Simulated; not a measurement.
# V(100) / 4 layers MgO / V(100): current against voltage, part 2 of 2

How much leaks through the barrier in V(100) / 4 layers MgO / V(100)?

unnamed code; plane-wave DFT, PBE+D3(BJ), PAW files; relaxation of a short slab with its lowest layers held; PAW set soft_1 (the session's first sound run).

So far. Step 2 (Relaxation of a short slab): The largest force component on a free atom ends at 0.013 eV/Å, under the tolerance of 0.03, after 8 steps.

### Step 3. Current against voltage

This step: plane-wave DFT, PBE, PAW files; density and current solved under bias between two reservoirs (Landauer), middle relaxed in a short slab, bulk layers laid on; PAW set soft_1.

System of this step: V(100) / 4 layers MgO / V(100). The cell holds 39 atoms: 31 V, 4 O and 4 Mg. Its edges and angles: a = 3.026 Å, b = 3.026 Å, c = 67.640 Å, α = 90.0°, β = 90.0°, γ = 90.0°. It derives from MgO and V. Regions: left lead, 16 atoms (16 V); barrier, 8 atoms (4 O and 4 Mg); right lead, 15 atoms (15 V). Vacuum lies along c.

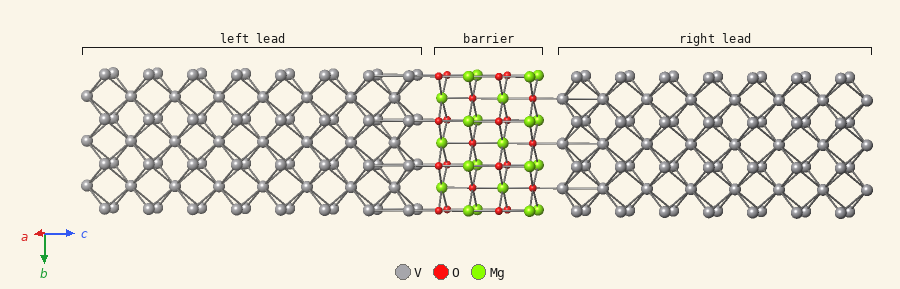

The cell of this step (vanadium grey, oxygen red, magnesium green). 1×3×1 cells are drawn. Some periodic images of atoms are drawn too.

input.yaml reads:

```yaml
crystal:
  lattice:
    - [3.026, 0.0, 0.0]
    - [0.0, 3.026, 0.0]
    - [0.0, 0.0, 67.6399153936]
  atoms:
    - { symbol: V, position: [0.5, 0.5, 0.1034891892] }
    - { symbol: V, position: [0.0, 0.0, 0.1258576382] }
    - { symbol: V, position: [0.5, 0.5, 0.1482260872] }
    - { symbol: V, position: [0.0, 0.0, 0.1705945363] }
    - { symbol: V, position: [0.5, 0.5, 0.1929629853] }
    - { symbol: V, position: [0.0, 0.0, 0.2153314343] }
    - { symbol: V, position: [0.5, 0.5, 0.2376998834] }
    - { symbol: V, position: [0.0, 0.0, 0.2600683324] }
    - { symbol: V, position: [0.5, 0.5, 0.2824367814] }
    - { symbol: V, position: [0.0, 0.0, 0.3048052305] }
    - { symbol: V, position: [0.5, 0.5, 0.3271736795] }
    - { symbol: V, position: [0.0, 0.0, 0.3495421285] }
    - { symbol: V, position: [0.5, 0.5, 0.3719105776] }
    - { symbol: V, position: [0.0, 0.0, 0.3942790266] }
    - { symbol: V, position: [0.5, 0.5, 0.4162462709] }
    - { symbol: V, position: [0.0, 0.0, 0.4350109298] }
    - { symbol: O, position: [0.0, 0.0, 0.465368367] }
    - { symbol: Mg, position: [0.5, 0.5, 0.4642828107] }
    - { symbol: O, position: [0.5, 0.5, 0.4955758678] }
    - { symbol: Mg, position: [0.0, 0.0, 0.495823433] }
    - { symbol: O, position: [0.0, 0.0, 0.5266114239] }
    - { symbol: Mg, position: [0.5, 0.5, 0.5263554766] }
    - { symbol: O, position: [0.5, 0.5, 0.5567962987] }
    - { symbol: Mg, position: [0.0, 0.0, 0.557889618] }
    - { symbol: V, position: [0.5, 0.5, 0.5870559493] }
    - { symbol: V, position: [0.0, 0.0, 0.6057209734] }
    - { symbol: V, position: [0.5, 0.5, 0.6280894224] }
    - { symbol: V, position: [0.0, 0.0, 0.6504578715] }
    - { symbol: V, position: [0.5, 0.5, 0.6728263205] }
    - { symbol: V, position: [0.0, 0.0, 0.6951947695] }
    - { symbol: V, position: [0.5, 0.5, 0.7175632186] }
    - { symbol: V, position: [0.0, 0.0, 0.7399316676] }
    - { symbol: V, position: [0.5, 0.5, 0.7623001166] }
    - { symbol: V, position: [0.0, 0.0, 0.7846685657] }
    - { symbol: V, position: [0.5, 0.5, 0.8070370147] }
    - { symbol: V, position: [0.0, 0.0, 0.8294054637] }
    - { symbol: V, position: [0.5, 0.5, 0.8517739128] }
    - { symbol: V, position: [0.0, 0.0, 0.8741423618] }
    - { symbol: V, position: [0.5, 0.5, 0.8965108108] }
kpoints:
  mp_grid: { grid: [6, 6, 1] }
hamiltonian:
  xc: pbe
  pseudopotentials: { kind: paw, paw: { folder: soft_1 } }
scf:
  occupations: { method: fermi_dirac, width: 0.1 }
  max_iter: 80
output:
  current_voltage:
    leads: [[5, 7], [32, 34]]
    bias: [0.25, 0.5, 1.0]
    kmesh: [18, 18]
    de: 0.036
    electrode_ends: [15, 24]
  write_potential: true
  write_density: true
  volumetric_format: npy
  elf: true
```

Started as:

```sh
> dft run input.yaml --threads 4 --pin off --max-ram 15360MiB --backend cpu --events-out ev --progress --plain --runs-dir out
```

Numbers of over 12 decimals in the logs are rounded to 6 here.

Output:

```text
[...]
Crystal: 39 atoms, lattice volume = 619.357 Å³
Basis set: ecut = 420 eV, 11923 PW (Γ)
Bands: 281, of which v1, the nominal top of the filled ones, is band 234 counted from 1 (233 counted from 0)
Symmetry: 8 space group operations
[...]
k-points: 10 of 36
[...]
SCF iter   1: F=—  HF=-100282.938472 eV  |F-HF|=—  |Δ(HF+E_count)|=         —  Δρ=1.10e-1  dr2=1.47e3  ethr=3.10e-3  ⟨swp⟩=8.5  Hψ=12917  notcnv=0
[...]
SCF iter  17: F=-100257.272470 eV  HF=-100257.272471 eV  |F-HF|=8.13e-9  |Δ(HF+E_count)|=   1.60e-9  Δρ=1.02e-6  dr2=2.06e-8  ethr=2.14e-11  ⟨swp⟩=3.0  Hψ=5168  notcnv=0
SCF 1 converged in 17 iterations: F = -100257.272470 eV  dr2 = 2.06e-8
[...]
bias +0 V, iteration  1: dr2 3.33e-1 eV, mean Fermi level 11.9583 eV
bias +0 V, iteration  2: dr2 3.60e-3 eV, mean Fermi level 11.9594 eV
bias +0 V, iteration  3: dr2 9.98e-4 eV, mean Fermi level 11.9577 eV
bias +0 V, iteration  4: dr2 1.45e-4 eV, mean Fermi level 11.9586 eV
bias +0 V, iteration  5: dr2 3.77e-5 eV, mean Fermi level 11.9586 eV
bias +0 V, iteration  6: dr2 1.57e-5 eV, mean Fermi level 11.9586 eV
bias +0 V, iteration  7: dr2 9.48e-7 eV, mean Fermi level 11.9586 eV
bias +0 V, iteration  8: dr2 5.32e-8 eV, mean Fermi level 11.9587 eV
bias +0.25 V, iteration  1: dr2 9.22e2 eV, mean Fermi level 11.9618 eV
bias +0.25 V, iteration  2: dr2 2.26e2 eV, mean Fermi level 11.9565 eV
bias +0.25 V, iteration  3: dr2 1.65e0 eV, mean Fermi level 11.9556 eV
bias +0.25 V, iteration  4: dr2 7.54e-3 eV, mean Fermi level 11.9561 eV
bias +0.25 V, iteration  5: dr2 2.20e-4 eV, mean Fermi level 11.9561 eV
bias +0.25 V, iteration  6: dr2 5.26e-5 eV, mean Fermi level 11.9560 eV
bias +0.25 V, iteration  7: dr2 6.75e-6 eV, mean Fermi level 11.9560 eV
bias +0.25 V, iteration  8: dr2 1.71e-6 eV, mean Fermi level 11.9560 eV
bias +0.25 V, iteration  9: dr2 1.88e-7 eV, mean Fermi level 11.9560 eV
bias +0.25 V, iteration 10: dr2 1.47e-8 eV, mean Fermi level 11.9559 eV
bias +0.5 V, iteration  1: dr2 7.96e-6 eV, mean Fermi level 11.9532 eV
bias +0.5 V, iteration  2: dr2 9.43e-7 eV, mean Fermi level 11.9532 eV
bias +0.5 V, iteration  3: dr2 1.07e-7 eV, mean Fermi level 11.9532 eV
bias +0.5 V, iteration  4: dr2 3.05e-8 eV, mean Fermi level 11.9531 eV
bias +1 V, iteration  1: dr2 7.83e-5 eV, mean Fermi level 11.9476 eV
bias +1 V, iteration  2: dr2 3.41e-6 eV, mean Fermi level 11.9475 eV
bias +1 V, iteration  3: dr2 2.26e-6 eV, mean Fermi level 11.9474 eV
bias +1 V, iteration  4: dr2 8.45e-7 eV, mean Fermi level 11.9473 eV
bias +1 V, iteration  5: dr2 4.15e-7 eV, mean Fermi level 11.9473 eV
bias +1 V, iteration  6: dr2 7.43e-8 eV, mean Fermi level 11.9473 eV
transmission: 229 of 2255 steps passed
transmission: 451 of 2255 steps passed
[...]
transmission: 2255 of 2255 steps passed
[...]
SCF converged after 17 iterations
Free energy (F): -100257.272470 eV
[...]
Internal energy: -100255.565557 eV  (E = F + TS)
E sigma→0 (E₀):  -100256.419014 eV
Entropy (-TS):   -1.706914 eV (-43.767 meV/atom)
Fermi energy:    11.954015 eV
[...]
--- Band table (eV; the first three rows and the last of 10) ---
  k-point 0: bands = [... 230 lower, 12.3676, 12.3706, 12.3976, 12.3976, 12.4155, 12.4155, 12.4372, 12.4480, ... 43 higher]
  k-point 1: bands = [... 230 lower, 12.1917, 12.2050, 12.2185, 12.2847, 12.2862, 12.2889, 12.3109, 12.3919, ... 43 higher]
  k-point 2: bands = [... 230 lower, 12.0596, 12.0669, 12.1192, 12.1689, 12.1743, 12.1970, 12.2000, 12.2192, ... 43 higher]
  k-point 9: bands = [... 230 lower, 11.6947, 11.8074, 11.8074, 12.1350, 12.1350, 12.2363, 12.2363, 12.6334, ... 43 higher]
--- Current–voltage curve ---
  leads      : [5, 7] from 7.00 to 26.67 and [32, 34] from 40.97 to 60.64 Å, reservoirs outside 19.52 and 48.12
  electrodes : end at 29.42 and 39.71 Å
  density    : 540 bands, filled at a thermal energy of 1.000e-1 eV; current at 300 K
  bias (V)   current (A)   every other point   every other energy   edges, levels   drop (V)   electrons moved   misfit (meV)   iterations
        +0      0.0000e0            0.0000e0             0.0000e0        0.0000e0     +0.000            0.00e0           35.7   8
     +0.25    9.5132e-10           1.1063e-9           9.4755e-10      6.0832e-10     +0.250           2.11e-3           35.9   10
      +0.5     2.2498e-9           2.3564e-9            2.2494e-9       3.6023e-9     +0.500           4.22e-3           36.0   4
        +1     4.0680e-9           4.3667e-9            4.0353e-9       5.6711e-9     +1.000           8.44e-3           36.1   6
  At 0 V the conductance is 4.2156e-9 S, 4.6039e10 S/m².
```

Wall time 23 min (4 threads of Intel Xeon Platinum 8375C at 2.90GHz (Ice Lake), shared host); peak memory 7.8 GiB; 85 min of CPU time.

This run has no spin polarisation although its electron count is odd.

This step gave:

* free energy: -100257.2725 eV
* energy at zero smearing: -100256.4190 eV
* Fermi energy: 11.95 eV
* conductance at 0 V: 4.60e10 S/m²
* conductance at 0 V per cell: 5.44e-5 G₀
* current at 0.25 V: 9.51e-10 A
* voltage drop at 0.25 V: 0.2499 V
* current at 0.5 V: 2.25e-9 A
* voltage drop at 0.5 V: 0.4999 V
* current at 1 V: 4.07e-9 A
* voltage drop at 1 V: 0.9997 V
* cell area: 9.157 Å²
* I/V at the lowest positive bias, per cell: 4.91e-5 G₀

Cell area 9.157 Å². Table of current through one cell, I by bias:

| bias (V) | current through one cell, I (nA) |
| --- | --- |
| 0.000 | 0 |
| 0.250 | 0.951 |
| 0.500 | 2.25 |
| 1.000 | 4.07 |

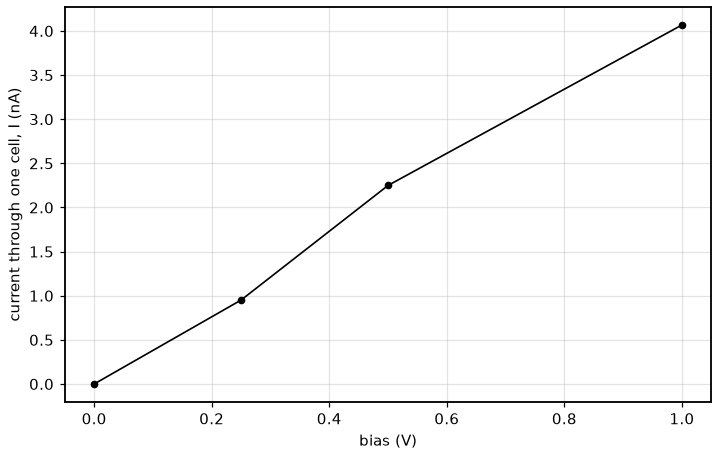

Current through one cell, I against bias.

Curves for up to five of the biases; the window between the two Fermi levels is ±V/2. The transmission per spin, zone mean by energy, zero at the mean Fermi level; read off at these points:

| energy (eV) | 0 V | 0.25 V | 0.5 V | 1 V |
| --- | --- | --- | --- | --- |
| -0.7 | - | - | - | 5.5e-5 |
| -0.6 | - | - | - | 3.1e-5 |
| -0.5 | - | - | 9.7e-5 | 3.3e-5 |
| -0.4 | - | - | 6.3e-5 | 7.2e-5 |
| -0.3 | - | 4.7e-5 | 4.8e-5 | 6.7e-5 |
| -0.2 | 6.1e-5 | 5.7e-5 | 3.8e-5 | 6.4e-5 |
| -0.1 | 6.2e-5 | 5.3e-5 | 6.5e-5 | 5.8e-5 |
| 0.0 | 5.1e-5 | 4.7e-5 | 5.0e-5 | 7.0e-5 |
| 0.1 | 5.3e-5 | 4.5e-5 | 5.2e-5 | 2.7e-5 |
| 0.2 | 4.7e-5 | 5.3e-5 | 1.1e-4 | 2.6e-5 |
| 0.3 | - | 6.0e-5 | 5.3e-5 | 2.1e-5 |
| 0.4 | - | - | 2.9e-5 | 1.6e-5 |
| 0.5 | - | - | 3.2e-5 | 1.8e-5 |
| 0.6 | - | - | - | 6.7e-5 |
| 0.7 | - | - | - | 6.9e-5 |

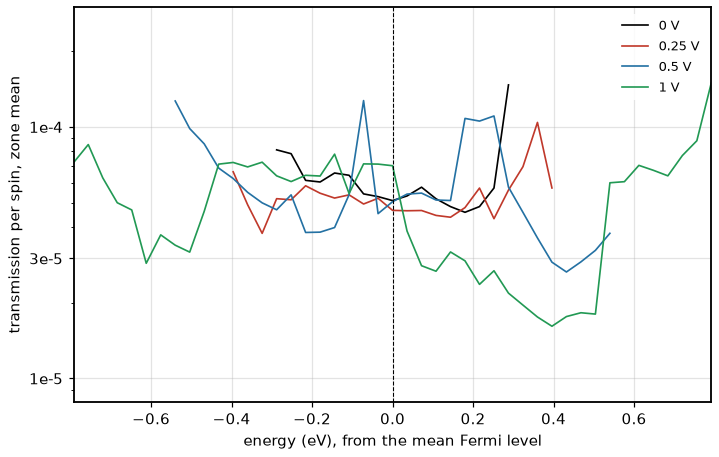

Transmission per spin, zone mean against energy.

Open channels of the leads at 0 V, zone mean against energy, zero at the Fermi level:

| energy (eV) | channels left | channels right |
| --- | --- | --- |
| -0.288 | 2.77 | 2.77 |
| -0.252 | 2.98 | 2.98 |
| -0.216 | 2.90 | 2.95 |
| -0.180 | 2.82 | 2.82 |
| -0.144 | 2.79 | 2.80 |
| -0.108 | 2.77 | 2.73 |
| -0.072 | 2.61 | 2.61 |
| -0.036 | 2.50 | 2.53 |
| 0.000 | 2.44 | 2.44 |
| 0.036 | 2.39 | 2.42 |
| 0.072 | 2.33 | 2.33 |
| 0.108 | 2.19 | 2.22 |
| 0.144 | 2.10 | 2.10 |
| 0.180 | 2.05 | 2.05 |
| 0.216 | 1.98 | 2.01 |
| 0.252 | 1.84 | 1.84 |
| 0.288 | 1.71 | 1.71 |

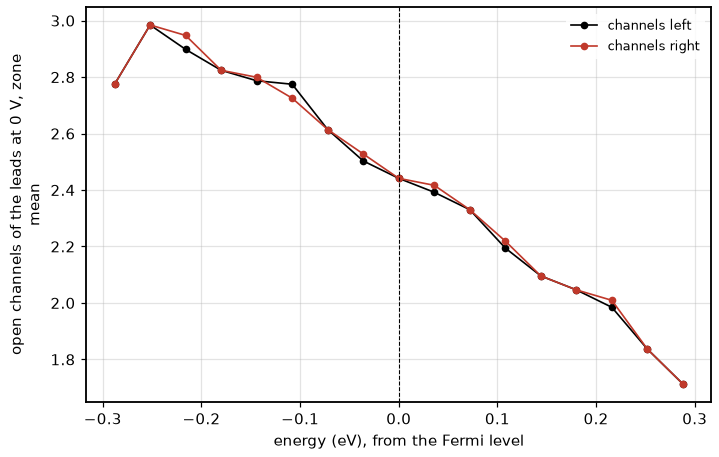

Open channels of the leads at 0 V, zone mean against energy.

Hartree potential energy less that at 0 V, planar mean against z:

```
z (Å)  0.25 V (eV)  0.5 V (eV)  1 V (eV)
    0     -0.00302     -0.0054  -0.00795
    5        0.120       0.240     0.480
   10        0.122       0.245     0.489
   15        0.122       0.245     0.489
   20        0.122       0.244     0.489
   25        0.122       0.245     0.489
   30        0.121       0.242     0.483
   35      -0.0192     -0.0385   -0.0775
   40       -0.127      -0.255    -0.510
   45       -0.128      -0.255    -0.511
   50       -0.128      -0.256    -0.512
   55       -0.128      -0.256    -0.511
   60       -0.128      -0.255    -0.512
   65      -0.0723      -0.144    -0.286
```

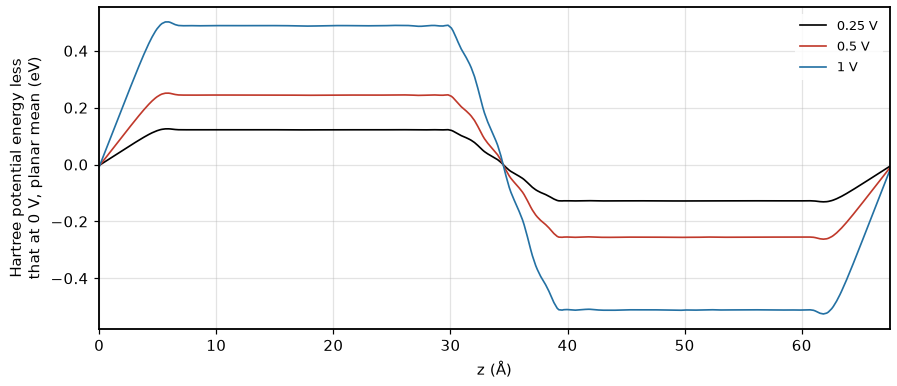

Hartree potential energy less that at 0 V, planar mean against z.

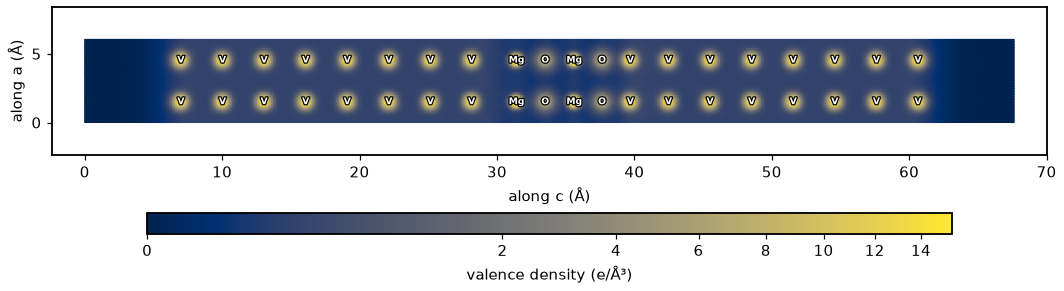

Valence density in the ca plane at fractional y = 0.500, with atoms of V and Mg and O within 0.2 Å of it. It is the smooth field of the valence electrons, not physical close to the nuclei. The colour scale is stretched toward low values.

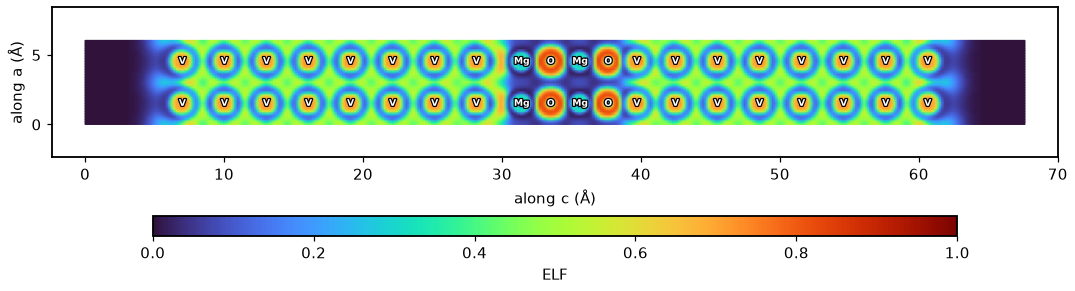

ELF in the ca plane at fractional y = 0.500, with atoms of V and Mg and O within 0.2 Å of it. It is the smooth field of the valence electrons, not physical close to the nuclei.

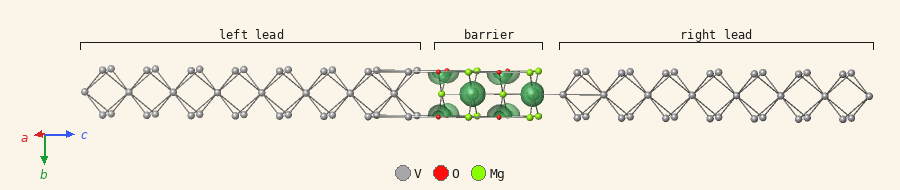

Surface of ELF = 0.75.

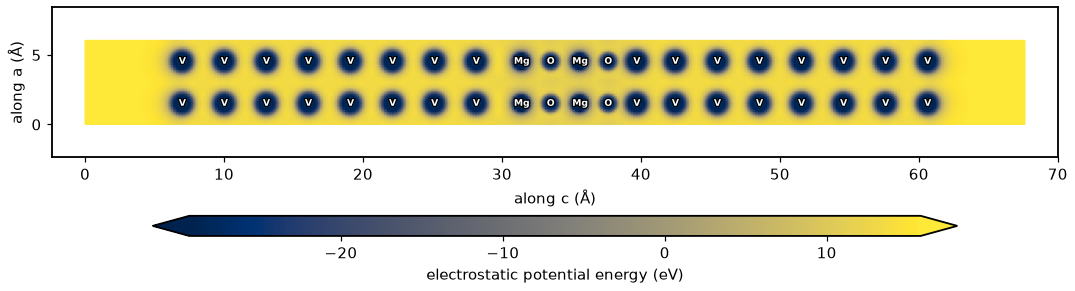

Electrostatic potential energy in the ca plane at fractional y = 0.500, with atoms of V and Mg and O within 0.2 Å of it. With pseudopotentials it is smooth inside the atoms' cores, unlike the true potential.

The biased cycles converged, and the potential of a lead differs from one period to the next by at most 36 meV, within some hundredths of an eV as wanted.

By hand: at 1 V the transmission averages 4.6e-5 per spin between −V/2 and V/2, so I ≈ G0 T V = 7.748×10⁻⁵ S × 4.6e-5 × 1 V = 3.6e-9 A, against 4.1e-9 A from the program's sum. The plain mean is rough: it gives the window sharp edges and knows nothing of levels between the steps.

### Step 4. Slope of the curve

This step: plane-wave DFT, PBE, PAW files; density and current solved under bias between two reservoirs (Landauer), differences of the sweep; PAW set soft_1.

dI/dV by differences against bias:

| bias (V) | dI/dV by differences (G0 a cell) |
| --- | --- |
| 0.125 | 4.9e-5 |
| 0.375 | 6.7e-5 |
| 0.750 | 4.7e-5 |

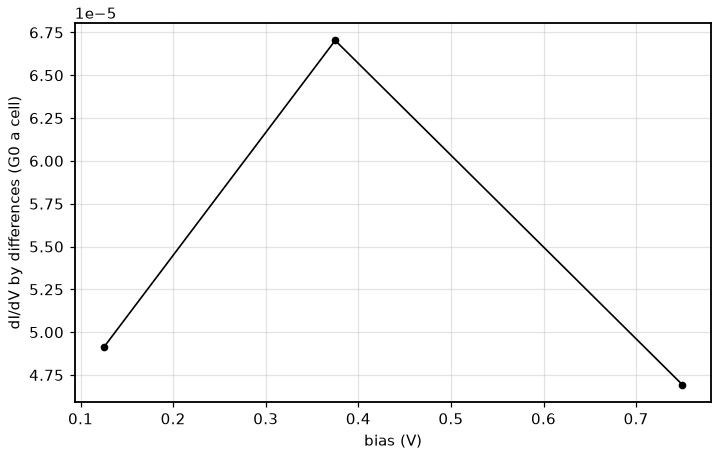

dI/dV by differences, plotted against bias.

### Step 5. Summary of results

| Quantity | Value |
| --- | --- |
| conductance at 0 V | 4.6e10 S/m² |
| current density at 0.25 V | 1.04e10 A/m² |
| current density at 0.5 V | 2.46e10 A/m² |
| current density at 1 V | 4.44e10 A/m² |
| voltage drop at 1 V | 1.000 V |

What this shows: The junction passes 4.4e10 A/m² at 1 V and has a conductance of 4.6e10 S/m² at 0 V. With 5.4e-5 G0 per surface cell the junction is in the tunnelling regime. 100.0 % of the bias falls between the cuts in the two leads at 1 V, the rest at the reservoirs. I/V changes by a factor of 1.1 from 0.25 to 1 V: the curve is uneven, with I/V off by more between them. The program's estimate of what unresolved edges and levels may hide is 1.6 times the current at worst; it passes a fifth at 0.25, 0.5 and 1 V, so those currents, and ratios taken from them, are uncertain by as much. On every other k-point the current differs by up to 16 % (at 0.25 V), so the mesh isn't converged. A semilocal functional makes the barrier's gap too small, which is expected to leave the current too high. The MgO is strained by 1.6 % in plane.

[Logs are printed without paths, hosts, clocks, repeated set-up lines and the standing remarks that a program may print on its own settings, such as how far it seeks lower states.]

[Hosts, paths, dates, database ids (printed as entryN), source tags and the programs' standing remarks are cut or masked in the printed files.]
